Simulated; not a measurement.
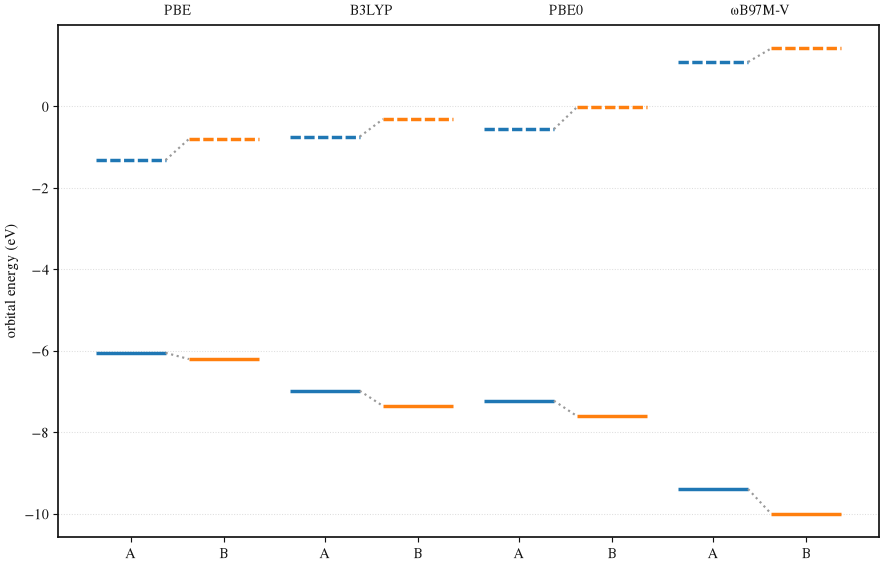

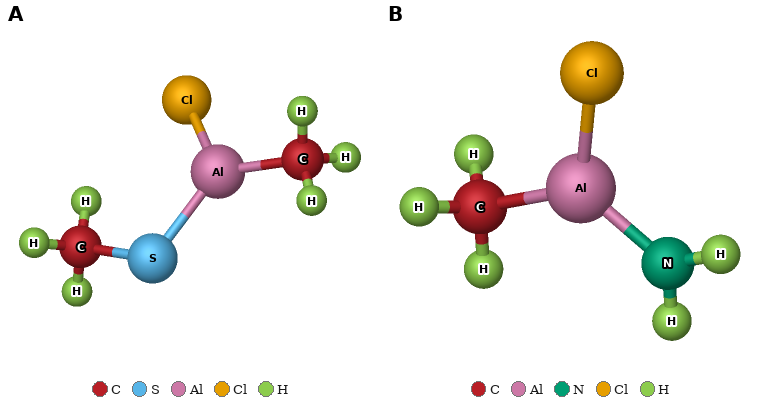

One change: A, C₂H₆AlClS (SMILES C[S][Al]([CH3])[Cl]), becomes B, CH₅AlClN (SMILES [CH3][Al]([NH2])[Cl]). CH₃S (bound through S) on Al is replaced by NH₂. HOMO (solid) and LUMO (dashed) computed in def2-TZVPP at PBE0-D4/def2-TZVP geometries, both minima by their frequencies, gas phase. Empty levels above zero depend strongly on the basis.

### What does the change do to HOMO and LUMO?

PBE: the HOMO falls by 0.15 eV, the LUMO rises by 0.52 eV, and the separation goes from 4.73 to 5.40 eV. B3LYP: the HOMO falls by 0.38 eV, the LUMO rises by 0.43 eV, and the separation goes from 6.24 to 7.04 eV. PBE0: the HOMO falls by 0.38 eV, the LUMO rises by 0.55 eV, and the separation goes from 6.67 to 7.59 eV. ωB97M-V: the HOMO falls by 0.61 eV, the LUMO rises by 0.34 eV, and the separation goes from 10.48 to 11.43 eV.

### Do the functionals agree on the effect?

They agree on the direction for both levels; the HOMO shift lies between −0.61 and −0.15 eV and the LUMO shift between 0.34 and 0.55 eV, while the separations themselves differ by up to 6.0 eV between functionals.

Known limits of this run: one conformer of each flexible molecule.
